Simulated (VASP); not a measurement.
# Density of states by layer: Ru(101̄0)

A slab of 12 layers with Ru(101̄0) faces, relaxed. A PBEsol calculation by VASP (a plane-wave cutoff of 320 eV and 11 × 7 × 1 k-points). The map gives each layer's density of states an atom. Energies come in steps of 0.2 eV.

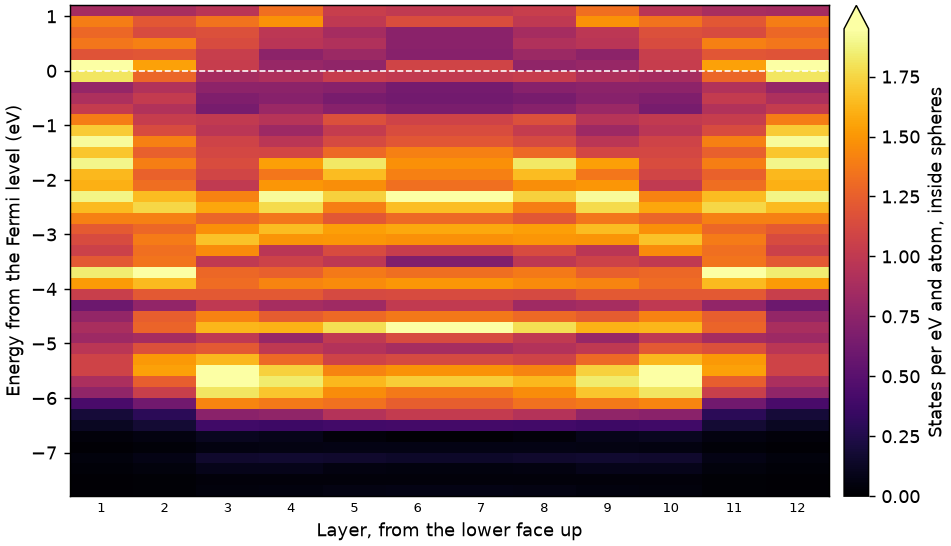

On average between −2 and 0 eV the outermost layers have 1.5 states per eV and atom, the middle layer 1.1. Between 0 and 1 eV the outermost layers have 1.5 states per eV and atom on average, the middle layer 0.88. The run leaves out spin–orbit coupling, which splits some of these bands by up to a few tenths of an eV.

Run time: 54 s on 4 MPI ranks of AMD EPYC 9R45 (Zen 5), shared host (VASP, SCF, PBEsol, Ru, 12 atoms, k-mesh 11×7×1, cutoff 320 eV).
